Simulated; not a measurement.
**MgSi8: one candidate of a structure search**

Where does this trial cell of MgSi8 go when cell and atoms are let free?

Program: an electronic-structure code. Level of theory: DFT PBE, scalar-relativistic, plane waves, PAW. These are calculated values, not measurements.

## Step 1: The structure to begin with

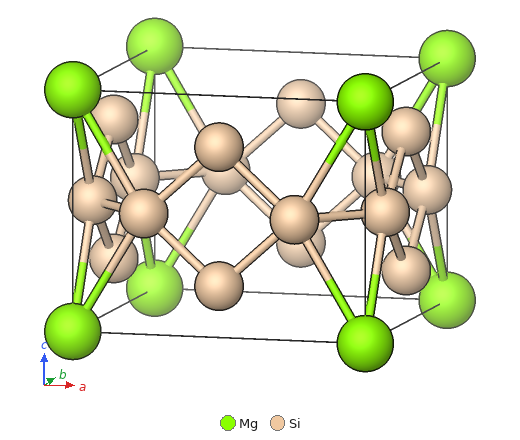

Start, viewed slightly off an axis; magnesium green, silicon light orange. Atoms on the faces are drawn again on the opposite ones.

Coordinates:

```cif
data_structure
_symmetry_space_group_name_H-M 'P4/mmm'
_symmetry_Int_Tables_number 123
_cell_length_a 6.1832
_cell_length_b 6.1832
_cell_length_c 4.9766
_cell_angle_alpha 90.000
_cell_angle_beta 90.000
_cell_angle_gamma 90.000
_cell_volume 190.26
loop_
_atom_site_label
_atom_site_type_symbol
_atom_site_symmetry_multiplicity
_atom_site_Wyckoff_symbol
_atom_site_fract_x
_atom_site_fract_y
_atom_site_fract_z
_atom_site_occupancy
Mg1 Mg 1 a 0.00000 0.00000 0.00000 1
Si1 Si 4 i 0.50000 0.00000 0.78742 1
Si2 Si 4 m 0.24225 0.00000 0.50000 1
```

Recipe of the guess: 3-, 4-connected net, elements by coordination, guests in its cages (P4/mmm, No. 123). The dimensions are guesses.

## Step 2: Probe: one point on a coarse mesh

Input file input.yaml:

```yaml
crystal:
  lattice:
    - [6.18316796, 0.0, 0.0]
    - [0.0, 6.18316796, 0.0]
    - [0.0, 0.0, 4.97664351]
  atoms:
    - { symbol: Mg, position: [0.0, 0.0, 0.0] }
    - { symbol: Si, position: [0.5, 0.0, 0.78742072] }
    - { symbol: Si, position: [0.0, 0.5, 0.78742072] }
    - { symbol: Si, position: [0.24225281, 0.0, 0.5] }
    - { symbol: Si, position: [0.75774719, 0.0, 0.5] }
    - { symbol: Si, position: [0.0, 0.24225281, 0.5] }
    - { symbol: Si, position: [0.0, 0.75774719, 0.5] }
    - { symbol: Si, position: [0.5, 0.0, 0.21257928] }
    - { symbol: Si, position: [0.0, 0.5, 0.21257928] }
basis:
  ecutwfc: 420
kpoints:
  mp_grid: { grid: [4, 4, 4] }
hamiltonian:
  xc: pbe
scf:
  occupations: { method: gaussian, width: 0.1 }
  lower_state_search: "off"
output:
  forces: true
  stress: true
  eigenvalues: true
```

The run is started by

```console
$ dft run input.yaml --threads 1 --pin off --max-ram 2560MiB --backend cpu --events-out ev --progress --plain --runs-dir out
```

Standard output (excerpt; [...] marks lines left out):

```text
Warning: RAYON_NUM_THREADS=1 ignored (pool sized by the plan → 1); use --threads N
[...]
Pseudopotentials: kind: paw
Pseudopotential: Mg, paw, valence charge 10, recommended cutoff 420 eV (normal), Mg.paw
Pseudopotential: Si, paw, valence charge 4, recommended cutoff 420 eV (normal), Si.paw
Functional definition: PBE
[...]
Crystal: 9 atoms, lattice volume = 190.265 Å³
Basis set: ecut = 420 eV, 3749 PW (Γ), exchange–correlation on 90×90×72 points (8 copies of the dense FFT grid, shifted against one another)
Bands: 30, of which v1, the nominal top of the filled ones, is band 21 counted from 1 (20 counted from 0)
Symmetry: 16 space group operations
Space group: P4/mmm (ITA 123), of the structure as read, at distance tolerance 5.8e-5 Å
[...]
Entropy (-TS):   -0.007752 eV (-0.861 meV/atom)
Fermi energy:    5.660751 eV
[...]
--- Forces (eV/Å), atoms counted from 1 ---
  atom   1  Mg     0.00000000     0.00000000     0.00000000
  atom   2  Si     0.00000000     0.00000000     1.82880864
  atom   3  Si     0.00000000     0.00000000     1.82880864
  atom   4  Si     1.14969146     0.00000000     0.00000000
  atom   5  Si    -1.14969146     0.00000000     0.00000000
  atom   6  Si     0.00000000     1.14969146     0.00000000
  atom   7  Si     0.00000000    -1.14969146     0.00000000
  atom   8  Si     0.00000000     0.00000000    -1.82880864
[...]
--- Stress (GPa, compression-positive) ---
       26.185440       0.000000       0.000000
        0.000000      26.185440       0.000000
        0.000000       0.000000      26.068778
  P = ⅓ Tr σ = 26.1466 GPa (261.466 kbar)
--- Band table (eV; the first three rows and the last of 18) ---
[...]
```

It took 3.9 s on 1 thread of Intel Xeon 6975P-C (Granite Rapids), shared host; peak memory 0.49 GiB.

The probe gives pressure 26.1 GPa, largest force 1.83 eV/Å, gap on this mesh none (metal). A cheap, loose relaxation comes first.

[end of part 1 of 3]
